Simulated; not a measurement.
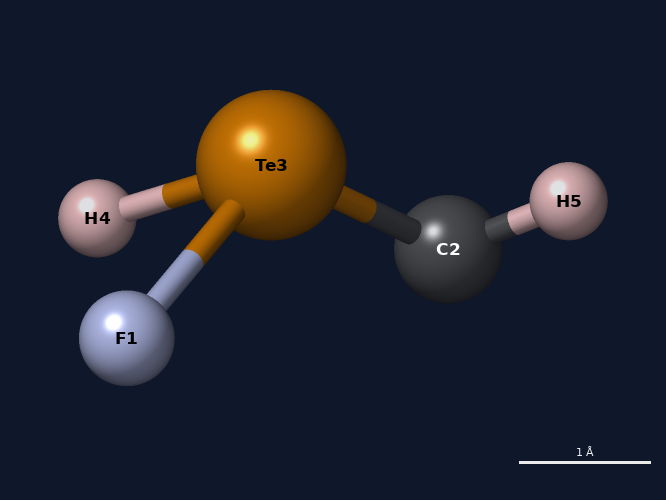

Atoms carry their numbers in the input. Charge −1, singlet. The computed structure is the end point of a PBE0-D4/def2-TZVPD optimisation. No frequency run is at hand to confirm it as a minimum.

Give these bond angles: Te3–C2–H5, F1–Te3–C2, F1–Te3–H4, C2–Te3–H4.

```csv
angle,degrees
Te3–C2–H5,99.7
F1–Te3–C2,123.3
F1–Te3–H4,78.0
C2–Te3–H4,96.5
```

Run time: the PBE0-D4/def2-TZVPD run behind this (5 atoms in its input) took 33 s of wall time on 2 threads of Arm Neoverse V1. The host was shared, and the program was a development build.
